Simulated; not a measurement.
# Quasiparticle gap of SnS2 (1T monolayer), part 2 of 2

How far does one-shot GW move the PBEsol gap of SnS2 (1T monolayer)?

PBEsol, then G0W0 on it, plane waves, PAW. Known limits of the many-body steps: not at the basis limit; coarse mesh for a sheet; no spin-orbit coupling.

So far. Step 2 (The PBEsol band structure): The gap is indirect, with the least direct gap 0.29 eV higher. Step 3 (The quasiparticle correction): The gap on the mesh goes from 1.53 eV to 2.89 eV, a correction of +1.36 eV. Between the two edge states, bare exchange in place of the xc potential would open the gap by 6.11 eV, and correlation takes back 4.75 eV.

### 3. The quasiparticle correction (continued)

Level of this step: G0W0 on PBEsol, plane waves, PAW; PAW set soft_1.

Limits: finite bands, cutoff and mesh; coarse mesh for a sheet; no spin-orbit coupling. v1 is the top filled band, c1 the lowest empty one. The levels before and after the correction (eV, zero at the valence-band top of each column):

```
           conduction bottom  valence top
Kohn-Sham               1.53         0.00
     G0W0               2.89         0.00
```

```
                    level  occupation  energy (eV)
Kohn-Sham  (0 0.167 0) v2           2       -0.840
Kohn-Sham  (0 0.167 0) v1           2        0.000
Kohn-Sham  (0 0.167 0) c1           0        3.051
Kohn-Sham  (0 0.167 0) c2           0        4.676
Kohn-Sham   (0 -0.5 0) v2           2       -0.594
Kohn-Sham   (0 -0.5 0) v1           2       -0.285
Kohn-Sham   (0 -0.5 0) c1           0        1.526
Kohn-Sham   (0 -0.5 0) c2           0        4.678
     G0W0  (0 0.167 0) v2           2       -1.007
     G0W0  (0 0.167 0) v1           2        0.000
     G0W0  (0 0.167 0) c1           0        4.511
     G0W0  (0 0.167 0) c2           0        6.030
     G0W0   (0 -0.5 0) v2           2       -0.727
     G0W0   (0 -0.5 0) v1           2       -0.318
     G0W0   (0 -0.5 0) c1           0        2.887
     G0W0   (0 -0.5 0) c2           0        6.030
```

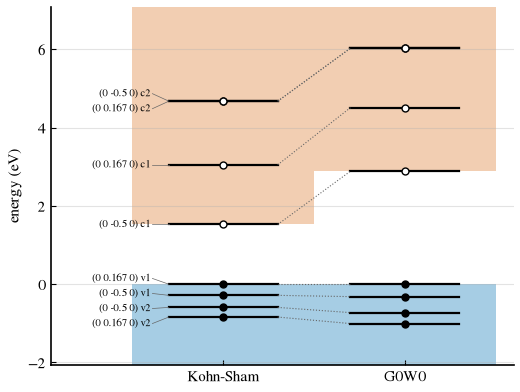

Levels before and after the correction. Shaded: valence and conduction bands. Filled marks are occupied levels, open marks empty ones.

The parts of the quasiparticle energy at the two band edges (eV; QP = start + Σx + Σc − Vxc):

```
 run               edge  start      Σx     Σc     Vxc     Z     QP
G0W0        valence top  -6.71  -18.28   1.78  -15.94  0.73  -7.27
G0W0  conduction bottom  -5.18  -10.52  -2.97  -14.28  0.77  -4.39
```

The mesh misses an edge: the PBEsol gap is 1.53 eV on it and 1.52 eV over path and its own mesh together. Taking the shift of +1.36 eV as rigid gives 2.88 eV for the zone.

### 4. What spin-orbit coupling does to the gap

Spin-orbit coupling can split or shift the edges; a non-collinear run measures by how much.

This step: DFT, PBEsol with spin-orbit coupling, plane waves, PAW; PAW set soft_1.

Input file input.yaml:

```yaml
crystal:
  lattice:
    - [3.6201375168, 0.0, 0.0]
    - [-1.8100687584, 3.1351310548, 0.0]
    - [0.0, 0.0, 29.1]
  atoms:
    - { symbol: Sn, position: [0.0, 0.0, 0.5] }
    - { symbol: S, position: [0.3333333333, 0.6666666667, 0.5508457776] }
    - { symbol: S, position: [0.6666666667, 0.3333333333, 0.4491542224] }
  periodic: [true, true, false]
kpoints:
  mp_grid: { grid: [6, 6, 1] }
  band_path:
    path:
      - [0.0, 0.0, 0.0]
      - [0.5, 0.0, 0.0]
      - [0.3333333333, 0.3333333333, 0.0]
      - [0.15, 0.0, 0.0]
    npoints: 1
hamiltonian:
  xc: pbesol
  pseudopotentials: { kind: paw_fr, paw: { folder: soft_1 }, xc_functional: pbe }
scf:
  occupations: { method: fixed }
  n_extra_bands: 10
magnetization:
  noncollinear: true
  spin_orbit: true
output:
  eigenvalues: true
```

Command:

```
$ dft run input.yaml --threads 8 --pin off --max-ram 17510MiB --backend cpu --events-out ev --progress --plain --runs-dir out
```

Numbers of over 12 decimals in the logs are rounded to 6 here.

The program printed:

```text
[...]
non-collinear run that drives no moment, with spin-orbit: no starting moment large enough to seed its density (crystal.atoms[].spin), no starting occupations that ask for one, no magnetisation constraint and no magnetic field, so the semilocal B_xc is pinned to zero
Crystal: 3 atoms, lattice volume = 330.274 Å³
Basis set: ecut = 420 eV, 6337 PW (Γ)
Bands: 36, of which v1, the nominal top of the filled ones, is band 26 counted from 1 (25 counted from 0)
Symmetry: 12 space group operations + 12 with time reversal
[...]
k-points: 7 of 36
Projection manifold: j_resolved (fully-relativistic pseudo-atomic orbitals)
[...]
SCF iter   1: F=—  HF=-7723.432589 eV  |F-HF|=—  |Δ(HF+E_count)|=         —  Δρ=1.74e-2  dr2=1.48e0  dr2_m=0.00e0 (ungated)  ethr=3.10e-3  |M|=0.00e0 ∫|m|=0.00e0 μB  |m|>n=0.0e0 m-floor=0.0e0 τ_xc=0.0e0  β_m=0.30  ⟨swp⟩=8.4  Hψ=759  notcnv=0  defer=40
[...]
SCF iter   9: F=-7722.961753 eV  HF=-7722.961753 eV  |F-HF|=2.92e-8  |Δ(HF+E_count)|=   1.57e-7  Δρ=2.57e-6  dr2=3.06e-8  dr2_m=0.00e0 (ungated)  ethr=3.85e-10  |M|=0.00e0 ∫|m|=0.00e0 μB  |m|>n=0.0e0 m-floor=0.0e0 τ_xc=0.0e0  ⟨swp⟩=2.6  Hψ=415  notcnv=0
SCF 1 converged in 9 iterations: F = -7722.961753 eV  dr2 = 3.06e-8
[...]
SCF converged after 9 iterations
Magnetization: |M| = 0.0000 μB,  M = (+0.0000, +0.0000, +0.0000) μB
Absolute magnetization: 0.0000 μB (∫|m|)
  site 0: m = (+0.0000, +0.0000, +0.0000) μB, |m| = 0.0000 μB  (R = 1.06 Å)
  site 1: m = (+0.0000, +0.0000, +0.0000) μB, |m| = 0.0000 μB  (R = 1.06 Å)
  site 2: m = (+0.0000, +0.0000, +0.0000) μB, |m| = 0.0000 μB  (R = 1.06 Å)
Free energy (F): -7722.961753 eV
[...]
Internal energy: -7722.961753 eV  (E = F + TS)
E sigma→0 (E₀):  -7722.961753 eV
Fermi energy:    -6.704240 eV
[...]
--- Band table (eV; the first three rows and the last of 7) ---
  k-point 0: bands = [... 22 lower, -6.8037, -6.8037, -6.7579, -6.7579, -4.1546, -4.1546, -2.9474, -2.9474, ... 6 higher]
  k-point 1: bands = [... 22 lower, -7.5407, -7.5407, -6.7042, -6.7042, -3.6532, -3.6532, -2.0710, -2.0710, ... 6 higher]
  k-point 2: bands = [... 22 lower, -7.3165, -7.3165, -6.8810, -6.8810, -4.6358, -4.6358, -1.8400, -1.8400, ... 6 higher]
  k-point 6: bands = [... 22 lower, -7.4540, -7.4540, -7.4445, -7.4445, -4.0286, -4.0286, -0.7730, -0.7730, ... 6 higher]
  ° read free of the cell's end (the report's vacuum.weakly_bound_levels)
```

The job ended after 3.9 s (8 threads of AMD EPYC 7B13 (Zen 3), shared host; peak memory 1.4 GiB).

This step gave:

- gap: 1.523 eV
- valence top at: k = (0.150, 0.000, 0.000)
- conduction bottom at: M
- least direct gap: 1.815 eV
- cell height: 29.10 Å
- thickness between outer atoms: 2.959 Å
- ionisation potential (top face): 6.698 eV
- electron affinity (top face): 5.174 eV

The gap is that of PBEsol.

With spin-orbit coupling the PBEsol gap goes from 1.520 eV to 1.523 eV, a change of +0.003 eV, read at the same corners and edge points and on the mesh. Added to the G0W0 gap, 2.880 eV (2.887 eV on the mesh, less 0.007 eV for edges off it), it gives 2.884 eV.

### 5. What came out

| Quantity | Value |
| --- | --- |
| PBEsol gap | 1.52 eV, indirect |
| G0W0 gap on the mesh | 2.89 eV, from k = (0.000, 0.167, 0.000) to k = (0.000, -0.500, 0.000) |
| G0W0 gap over the zone (rigid shift) | 2.88 eV |
| with the spin-orbit change | 2.88 eV |
| GW settings | 6×6×1 mesh, 487 empty bands, screening to 75 eV, PAW set soft_1 files |
| known limits | not at the basis limit; coarse mesh for a sheet |

**Reading.** The correction moves the gap on the mesh from 1.53 eV to 2.89 eV (+1.36 eV): the valence edge shifts by −0.57 eV and the conduction edge by +0.79 eV on the run's own scale; in a sheet such absolute shifts are far from their band limit. Z is 0.73 and 0.77 at the edges, as usual for well-defined quasiparticles. The GW step took 62 s, about 51 times the 1.2 s of the PBEsol step. The run is at finite bands, cutoff and mesh; with a second rung (209 bands and 41 eV gave 2.88 eV, 500 bands and 75 eV 2.89 eV), a line in one over the bands estimates the limit at 2.89 eV on this mesh. The mesh in the plane is coarse for a sheet; gap and any exciton binding can still move on denser ones.

[Paths, hosts, dates, memory and timing lines, banners, echoed tables and standing remarks are left out of the program output.]

[Logs are printed without paths, hosts, clocks, repeated set-up lines and the standing remarks that a program may print on its own settings, such as how far it seeks lower states.]

[Runs of the session that timed out or met a known fault of the program may be left out.]

[Cells called generated may have been cut or substituted from an entry of the Crystallography Open Database or the Materials Project.]

[Hosts, paths, dates, database ids (printed as entryN), source tags and the programs' standing remarks are cut or masked in the printed files.]
